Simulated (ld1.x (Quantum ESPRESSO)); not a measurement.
Pb: pseudopotential generation

- system: lead (Pb, Z = 82), core [Xe] 4f14, reference valence 5d10 6s2 6p2, valence charge 14.
- method: ultrasoft potential, LDA (PZ), scalar-relativistic, made with ld1.x (Quantum ESPRESSO) 7.5

## The input
```
 &input
   title='Pb', zed=82., rel=1, dft='PZ', iswitch=3,
   config='[Xe] 4f14 5d10 6s2 6p2',
   nld=3, rlderiv=2.65, eminld=-4.0, emaxld=5.0, deld=0.02
 /
 &inputp
   pseudotype=3, tm=.true., lloc=-1, rcloc=2.40,
   nlcc=.true., new_core_ps=.true., rcore=1.40,
   which_augfun='PSQ', rmatch_augfun_nc=.true.,
   file_pseudopw='Pb.UPF', file_wfcaegen='ae.wfc', file_wfcncgen='nc.wfc', file_beta='beta', file_chi='chi', file_wfcusgen='us.wfc'
 /
6
6S  1  0   2.00   0.00  1.80  2.15  0.0
6S  1  0   0.00  -0.45  1.80  2.15  0.0
6P  2  1   2.00   0.00  2.30  2.45  0.0
6P  2  1   0.00   0.35  2.30  2.45  0.0
5D  3  2  10.00   0.00  1.45  1.95  0.0
5D  3  2   0.00   0.40  1.45  1.95  0.0
 &test
   configts(1)='5d10 6s2 6p2'
 /
```

Hardware: 1 CPU thread, shared host.

Launched with:
```bash
ld1.x < Pb.in > Pb.out
```

## Log
```
     Program LD1 v.7.5
     --------------------------- All-electron run ----------------------------

     Pb
     scalar relativistic calculation

     atomic number is 82.00
     dft =PZ   lsd =0 sic =0 latt =0  beta=0.20 tr2=1.0E-14
     Exchange-correlation= PZ
                           (   1   1   0   0   0   0   0)
     mesh =1281 r(mesh) =  98.81810 a.u. xmin = -7.00 dx = 0.01250
     1 Ry =  13.60569312 eV, c = 137.03599908

     n l     nl                  e(Ry)          e(Ha)          e(eV)
     1 0     1S 1( 2.00)     -6472.9756     -3236.4878    -88069.3200
     2 0     2S 1( 2.00)     -1157.8566      -578.9283    -15753.4421
     2 1     2P 1( 6.00)      -993.4006      -496.7003    -13515.9043
     3 0     3S 1( 2.00)      -277.9193      -138.9597     -3781.2852
     3 1     3P 1( 6.00)      -230.7801      -115.3901     -3139.9233
     4 0     4S 1( 2.00)       -62.8655       -31.4328      -855.3293
     4 1     4P 1( 6.00)       -47.4160       -23.7080      -645.1274
     3 2     3D 1(10.00)      -182.6636       -91.3318     -2485.2643
     5 0     5S 1( 2.00)       -10.6149        -5.3074      -144.4228
     5 1     5P 1( 6.00)        -6.3177        -3.1589       -85.9569
     4 2     4D 1(10.00)       -29.5427       -14.7713      -401.9482
     4 3     4F 1(14.00)        -9.7944        -4.8972      -133.2591
     5 2     5D 1(10.00)        -1.5646        -0.7823       -21.2870
     6 0     6S 1( 2.00)        -0.9058        -0.4529       -12.3238
     6 1     6P 1( 2.00)        -0.2727        -0.1363        -3.7103

     final scf error:  6.7E-15 reached in  29 iterations

     Etot =  -41741.400205 Ry,  -20870.700103 Ha, -567920.681719 eV

     Ekin =   47183.676117 Ry,   23591.838058 Ha,  641966.617658 eV
     Encl = -104252.812133 Ry,  -52126.406066 Ha,-1418431.769088 eV
     Eh   =   16078.193904 Ry,    8039.096952 Ha,  218754.972225 eV
     Exc  =    -750.458093 Ry,    -375.229046 Ha,  -10210.502514 eV

     normalization and overlap integrals

     s(1S/1S) =  1.000000  <r> =   0.0161  <r2> =    0.0004  r(max) =   0.0099
     s(2S/2S) =  1.000000  <r> =   0.0676  <r2> =    0.0054  r(max) =   0.0575
     s(2P/2P) =  1.000000  <r> =   0.0615  <r2> =    0.0046  r(max) =   0.0476
     s(3S/3S) =  1.000000  <r> =   0.1746  <r2> =    0.0349  r(max) =   0.1622
     s(3P/3P) =  1.000000  <r> =   0.1766  <r2> =    0.0362  r(max) =   0.1622
     s(4S/4S) =  1.000000  <r> =   0.3845  <r2> =    0.1668  r(max) =   0.3609
     s(4P/4P) =  1.000000  <r> =   0.4103  <r2> =    0.1912  r(max) =   0.3842
     s(3D/3D) =  1.000000  <r> =   0.1600  <r2> =    0.0299  r(max) =   0.1311
     s(5S/5S) =  1.000000  <r> =   0.8524  <r2> =    0.8144  r(max) =   0.7833
     s(5P/5P) =  1.000000  <r> =   0.9763  <r2> =    1.0758  r(max) =   0.8766
     s(4D/4D) =  1.000000  <r> =   0.4312  <r2> =    0.2146  r(max) =   0.3890
     s(4F/4F) =  1.000000  <r> =   0.4539  <r2> =    0.2468  r(max) =   0.3476
     s(5D/5D) =  1.000000  <r> =   1.3067  <r2> =    1.9925  r(max) =   1.0707
     s(6S/6S) =  1.000000  <r> =   2.3044  <r2> =    6.0362  r(max) =   1.9509
     s(6P/6P) =  1.000000  <r> =   3.3422  <r2> =   13.0358  r(max) =   2.6334

     ------------------------ End of All-electron run ------------------------

     --------------------- Generating US pseudopotential ---------------------

      Generating local potential from pseudized AE potential:
      Matching radius rcloc =   2.4000

      Local pseudo, rcloc= 2.383 Estimated cut-off energy=     4.40 Ry

      Computing core charge for nlcc:

       r > 1.41 : true rho core
      Core charge pseudized with two Bessel functions
      Integrated core pseudo-charge :  12.29
      Wfc-us  6S rcutus= 2.156  Estimated cut-off energy=     9.94 Ry
      Wfc-us  6S rcutus= 2.156  Estimated cut-off energy=    10.70 Ry
      Wfc-us  6P rcutus= 2.443  Estimated cut-off energy=    12.34 Ry
      Wfc-us  6P rcutus= 2.443  Estimated cut-off energy=    13.27 Ry
      Wfc-us  5D rcutus= 1.951  Estimated cut-off energy=    31.50 Ry
      Wfc-us  5D rcutus= 1.951  Estimated cut-off energy=    53.66 Ry

     Q pseudized with Bessel functions
     Expected ecutrho=     192.2023 due to l1=  2   l2=  2

 %%%%%%%%%%%%%%%%%%%%%%%%%%%%%%%%%%%%%%%%%%%%%%%%%%%%%%%%%%%%%%%%%%%%%%%%%%%%%%
     Error in routine chargeps (1):
     negative rho
 %%%%%%%%%%%%%%%%%%%%%%%%%%%%%%%%%%%%%%%%%%%%%%%%%%%%%%%%%%%%%%%%%%%%%%%%%%%%%%

     stopping ...
```

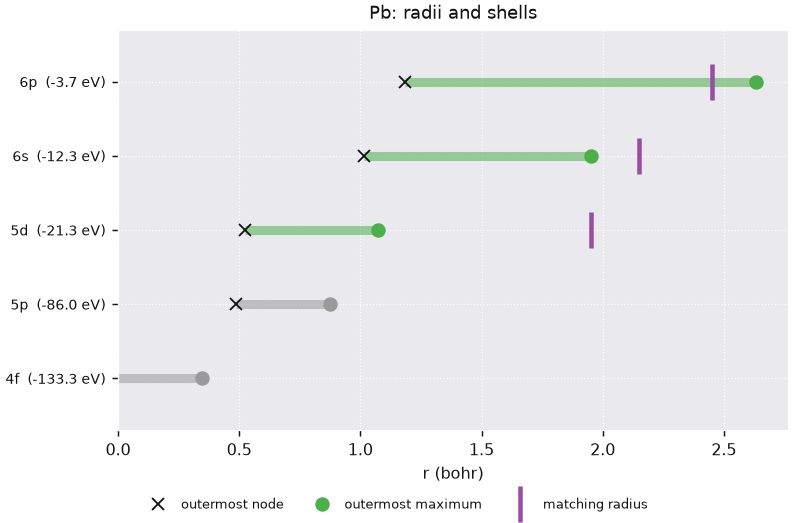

Outer shells of the all-electron reference atom: each bar runs from the outermost node (or the nucleus) to the outermost maximum of u(r); the tick is the radius chosen for the pseudo-wave. Shells without a tick have no pseudo-wave of their own. Levels, nodes and maxima are from ld1.x, scalar-relativistic.

- Radii against the shells: 5d: 1.95 bohr, outside the maximum; 6s: 2.15 bohr, outside the maximum; 6p: 2.45 bohr, between node and maximum.

## What the run reported

- outcome: ended with an error

## What went wrong

The generator stopped with the message “chargeps: negative rho”. In words: the spherical valence density built from the smooth waves and the augmentation charge turned negative at some radius.

Timing: the calculation behind this lasted 0.17 s of wall time on one thread (processor not recorded).
